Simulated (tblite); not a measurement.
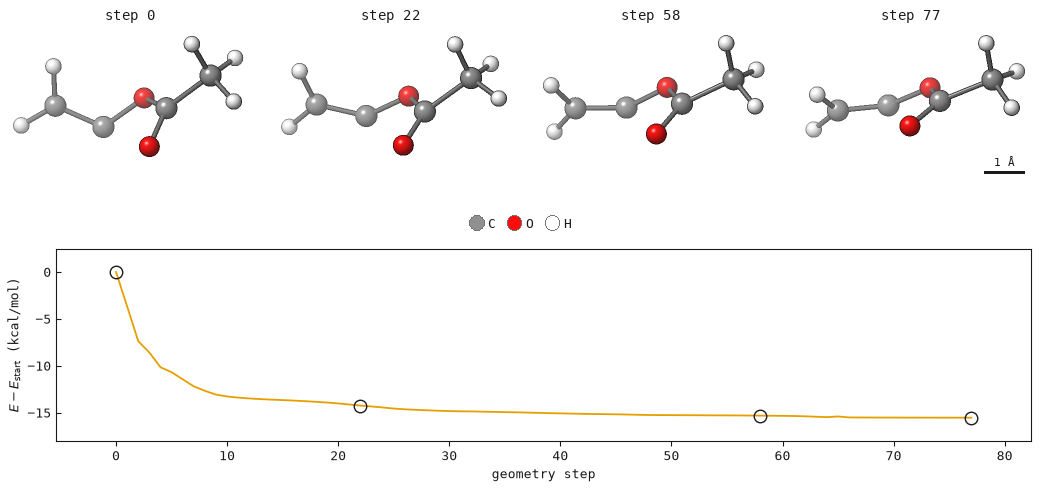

Frames of a relaxation of C$_{4}$H$_{5}$O$_{2}$ (multiplicity 2), marked on the history of the run. The picture is a ball-and-stick view, seen at a tilt.

Theory: GFN2-xTB geometry optimisation, gas phase in tblite 0.8.0. 

What happens along the run?

The largest move after the best rigid fit is that of an H atom, 0.95 Å. Largest moves by element: H 0.95 Å, O 0.72 Å, C 0.57 Å. Some distances before and after: C–O 1.261 → 1.200 Å, C–O 1.374 → 1.318 Å, C–C 1.335 → 1.298 Å, C–H 1.119 → 1.087 Å. Bond angles that change, for instance: C–C–O 118.1° → 140.0°, O–C–C 120.9° → 110.1°, C–C–H 114.3° → 122.8°. Among other motions, groups turn about C–O by about 55°. Over 77 geometry steps the energy falls by 15.5 kcal/mol. The run took 0.46 s on 1 thread of Arm Neoverse N1, with other jobs on the host. From step 0 to 22: an H atom moves most (0.38 Å), energy −14.2 kcal/mol. From step 22 to 58: an H atom moves most (0.45 Å), energy −1.07 kcal/mol. From step 58 to 77: an H atom moves most (0.37 Å), energy −0.22 kcal/mol.

| step | E − E(0), kcal/mol |
| --- | --- |
| 0 | 0.00 |
| 1 | -3.67 |
| 2 | -7.37 |
| 3 | -8.58 |
| 4 | -10.14 |
| 5 | -10.67 |
| 6 | -11.43 |
| 7 | -12.18 |
| 8 | -12.66 |
| 9 | -13.06 |
| 10 | -13.26 |
| 14 | -13.59 |
| 17 | -13.76 |
| 21 | -14.11 |
| 24 | -14.43 |
| 28 | -14.73 |
| 31 | -14.84 |
| 35 | -14.93 |
| 38 | -15.01 |
| 42 | -15.11 |
| 45 | -15.16 |
| 49 | -15.24 |
| 52 | -15.26 |
| 56 | -15.28 |
| 59 | -15.31 |
| 63 | -15.42 |
| 66 | -15.49 |
| 70 | -15.51 |
| 73 | -15.51 |
| 77 | -15.52 |
